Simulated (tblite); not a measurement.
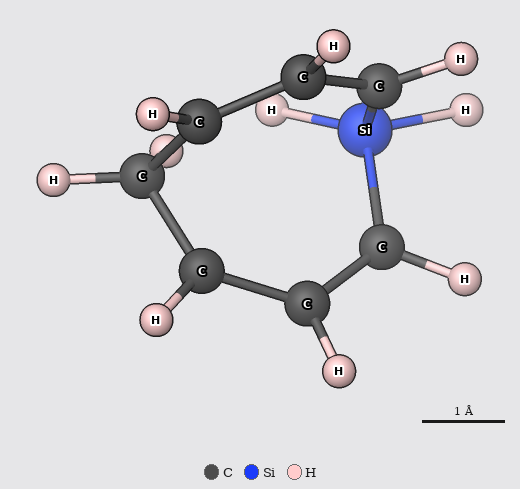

Fig. 1: The structure as given in the input (ball-and-stick view, seen at a tilt). Bond lengths as drawn: C–C 1.38 to 1.49 Å, C–H 1.08 to 1.09 Å, C–Si 1.87 Å and H–Si 1.46 Å.

# C$_{7}$H$_{10}$Si: saddle-point search

The run: saddle-point search of C$_{7}$H$_{10}$Si. Method and program: GFN2-xTB saddle search (eigenvector following) and harmonic vibrations, gas phase (tblite 0.8.0).

**The input**
```
{"job": {"xc": "GFN2-xTB", "basis": "xTB", "kind": "saddle"}, "charge": 0, "multiplicity": 1}
C      0.840125    -1.245254     0.465738
C     -0.524032    -1.346926     0.691985
C     -1.517150    -0.616963     0.064919
C     -1.339733     0.296820    -1.094592
C     -1.077591     1.233246     0.030323
C      0.142414     1.461352     0.640412
C      1.314015     0.750206     0.430944
Si     1.823733    -0.448497    -0.910307
H      1.451662    -1.765570     1.196594
H     -0.833496    -1.901425     1.571723
H     -2.529939    -0.739240     0.423992
H     -0.510206     0.089133    -1.750114
H     -2.247151     0.500238    -1.654289
H     -1.923520     1.811750     0.374919
H      0.121865     2.127436     1.496608
H      2.099094     0.966428     1.149279
H      1.465172    -0.388196    -2.324565
H      3.244737    -0.784538    -0.803572
```

The first line tells a small driver script what to run in tblite; the rest is the geometry in Å.

Launched with:
```bash
OMP_NUM_THREADS=1 python <driver script> task.json out
```

**Log**
```
step      E/eV     max force
  0    -590.19766   0.1882
  1    -590.19294   0.0047
  2    -590.19296   0.0000
lowest wavenumbers (cm-1): -474.8 174.9 204.0 242.8 321.0 322.0
```

**Trajectory as extended XYZ (Å, eV, eV/Å), 3 frames, from step=0 to step=2**
```
18
Properties=species:S:1:pos:R:3:forces:R:3 step=0 energy=-590.19766
C     0.8401   -1.2453    0.4657   -0.0380  -0.1780  -0.0040
C    -0.5240   -1.3469    0.6920    0.0050  -0.0010  -0.0010
C    -1.5172   -0.6170    0.0649    0.0470   0.1820  -0.0100
C    -1.3397    0.2968   -1.0946   -0.0030   0.0010  -0.0030
C    -1.0776    1.2332    0.0303   -0.0420  -0.1760  -0.0060
C     0.1424    1.4614    0.6404    0.0000   0.0000  -0.0060
C     1.3140    0.7502    0.4309    0.0470   0.1780  -0.0140
Si    1.8237   -0.4485   -0.9103    0.0190  -0.0070  -0.0120
H     1.4517   -1.7656    1.1966   -0.0030   0.0010  -0.0100
H    -0.8335   -1.9014    1.5717   -0.0060   0.0090   0.0100
H    -2.5299   -0.7392    0.4240    0.0050  -0.0010  -0.0020
H    -0.5102    0.0891   -1.7501   -0.0060  -0.0050   0.0170
H    -2.2472    0.5002   -1.6543    0.0050   0.0060   0.0100
H    -1.9235    1.8118    0.3749   -0.0070   0.0000   0.0040
H     0.1219    2.1274    1.4966   -0.0120  -0.0070   0.0110
H     2.0991    0.9664    1.1493   -0.0050  -0.0050  -0.0140
H     1.4652   -0.3882   -2.3246    0.0090  -0.0010   0.0240
H     3.2447   -0.7845   -0.8036   -0.0150   0.0040   0.0050
18
Properties=species:S:1:pos:R:3:forces:R:3 step=1 energy=-590.19294
C     0.8420   -1.2341    0.4659    0.0000  -0.0020   0.0010
C    -0.5272   -1.3468    0.6905    0.0030  -0.0020   0.0030
C    -1.5208   -0.6317    0.0602   -0.0020   0.0030  -0.0020
C    -1.3404    0.2979   -1.0853   -0.0020   0.0000   0.0020
C    -1.0749    1.2488    0.0256   -0.0040  -0.0010  -0.0020
C     0.1391    1.4632    0.6389    0.0030   0.0010   0.0030
C     1.3101    0.7402    0.4297    0.0020   0.0010   0.0010
Si    1.8268   -0.4500   -0.9178    0.0010  -0.0010   0.0010
H     1.4548   -1.7459    1.2011   -0.0010   0.0000  -0.0010
H    -0.8312   -1.9031    1.5711    0.0000  -0.0010  -0.0010
H    -2.5333   -0.7536    0.4198    0.0000  -0.0020  -0.0010
H    -0.5104    0.0890   -1.7403    0.0000   0.0000   0.0000
H    -2.2465    0.5024   -1.6469    0.0000   0.0000   0.0000
H    -1.9220    1.8247    0.3723    0.0010   0.0020  -0.0010
H     0.1244    2.1271    1.4970    0.0010   0.0010  -0.0010
H     2.0934    0.9477    1.1517   -0.0010   0.0010  -0.0020
H     1.4695   -0.3912   -2.3305    0.0000   0.0000   0.0000
H     3.2465   -0.7845   -0.8031    0.0000   0.0000   0.0000
18
Properties=species:S:1:pos:R:3:forces:R:3 step=2 energy=-590.19296
C     0.8419   -1.2348    0.4659    0.0000   0.0000   0.0000
C    -0.5273   -1.3472    0.6905    0.0000   0.0000   0.0000
C    -1.5211   -0.6325    0.0601    0.0000   0.0000   0.0000
C    -1.3407    0.2980   -1.0847    0.0000   0.0000   0.0000
C    -1.0748    1.2496    0.0256    0.0000   0.0000   0.0000
C     0.1392    1.4637    0.6389    0.0000   0.0000   0.0000
C     1.3104    0.7409    0.4296    0.0000   0.0000   0.0000
Si    1.8268   -0.4500   -0.9172    0.0000   0.0000   0.0000
H     1.4545   -1.7472    1.2008    0.0000   0.0000   0.0000
H    -0.8313   -1.9047    1.5703    0.0000   0.0000   0.0000
H    -2.5337   -0.7551    0.4194    0.0000   0.0000   0.0000
H    -0.5107    0.0891   -1.7398    0.0000   0.0000   0.0000
H    -2.2468    0.5025   -1.6462    0.0000   0.0000   0.0000
H    -1.9216    1.8261    0.3720    0.0000   0.0000   0.0000
H     0.1250    2.1285    1.4962    0.0000   0.0000   0.0000
H     2.0938    0.9491    1.1512    0.0000   0.0000   0.0000
H     1.4697   -0.3913   -2.3301    0.0000   0.0000   0.0000
H     3.2466   -0.7845   -0.8025    0.0000   0.0000   0.0000
```

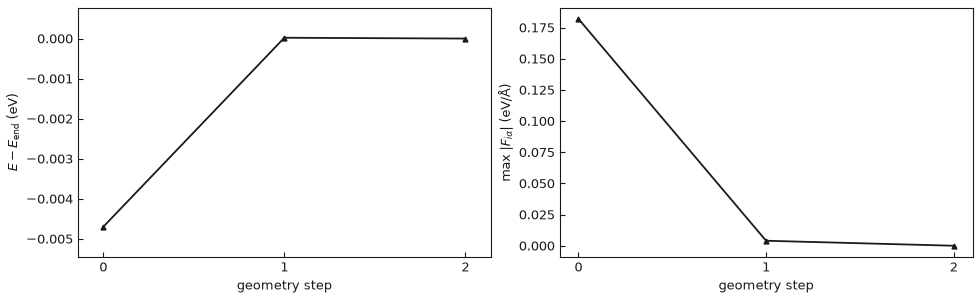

Fig. 2: Progress of the saddle-point search, step by step (steps are counted from 0).

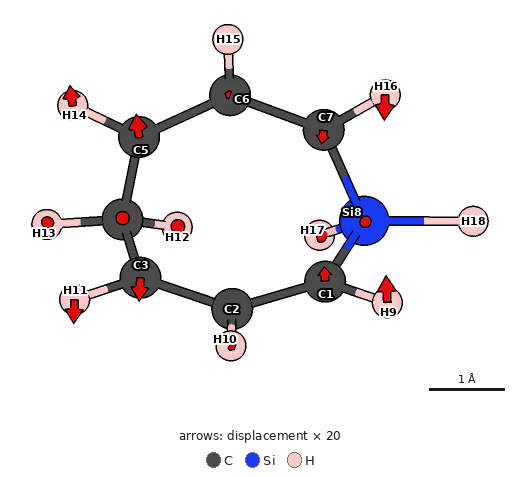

Fig. 3: The starting structure with the displacements as red arrows, magnified 20 times (ball-and-stick view, seen at a tilt). The two geometries are laid on each other by the best rigid fit. The energy rises by 0.005 eV in 2 geometry steps. Largest force component: 0.18 eV/Å at the start, under 0.0001 eV/Å at the end. The largest move after the best rigid fit is that of H9, 0.019 Å. Largest moves by element: H 0.019 Å, C 0.017 Å, Si 0.008 Å. Distances before and after: C2–C3 1.383 → 1.377 Å, C1–C2 1.386 → 1.392 Å. (Atoms are counted from 1 in the order of the input.)

**Results in brief**

- outcome: converged
- total energy: −590.1930 eV
- point group: Cs
- hardware: 1 CPU thread, shared host
- wall time: 2.3 s
- peak memory: 0.19 GiB

Hardware: one thread of Arm Neoverse V1. The machine was shared with other jobs.
